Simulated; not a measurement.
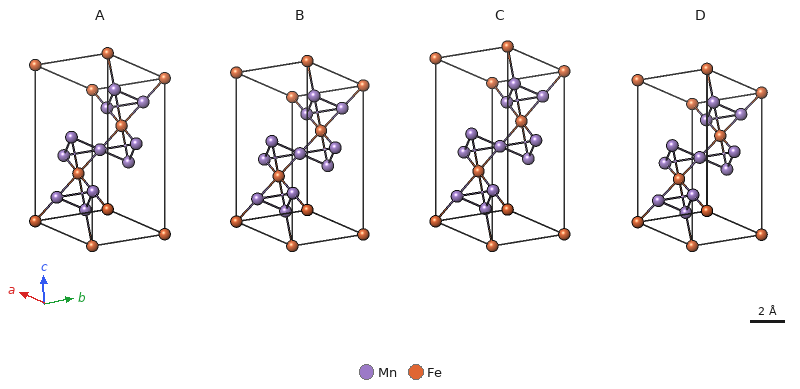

4 geometries from one relaxation of a crystal of Mn₃Fe (a generated structure, set up in R-3m) (coarse preliminary run), in shuffled order. Style: ball-and-stick. Shown: the conventional cell (3 times the calculation's cell), from a free direction. Lengths and directions refer to the drawn axes.

Computed with an electronic-structure code, DFT PBE, scalar-relativistic, plane waves, PAW. (plane-wave cutoff 420 eV; k-point mesh 6 × 6 × 6; occupations gaussian; smearing width 0.1 eV; collinear spin; cell and atoms relaxed; force threshold 0.04 eV/Å; at most 70 steps)

Put them in the order of the run, from the start to the converged end.

Answer. D, B, A, C. They are steps 0, 1, 2, 8, at +404 meV per atom, +124 meV per atom, +22.0 meV per atom relative to the last. No atom moves by more than 0.005 Å relative to the cell. Cell: a = b 4.368 → 4.540 Å (+3.9 %), c 9.760 → 11.200 Å (+14.8 %). Volume +24.0 %. Near-neighbour distances that change, for instance: Fe–Mn 2.058 → 2.281 Å, Mn–Mn 2.184 → 2.270 Å. Bond angles that change, for instance: Mn–Fe–Mn 115.9° → 120.3°, Mn–Fe–Mn 64.1° → 59.7°, Mn–Mn–Fe 58.0° → 60.2°. The space group stays R-3m (No. 166). Over 6 accepted moves (8 points after the start) the energy falls by 404 meV per atom. All forces vanish by symmetry, so only the cell relaxes. The pressure goes from 43.95 to 0.01 GPa. The SCF was repeated twice at an unchanged geometry on a basis and grid sized afresh for the cell, which shifted the energy by 11.9 meV per atom at most. The program noted that the starting moments weren't kept. The run may lie on a higher electronic state than the lowest, so the end point isn't shown to be the ground-state structure. Cost: 5.6 min on 1 thread of Intel(R) Xeon(R) 6975P-C (Granite Rapids) (shared host), peak memory 0.63 GiB.
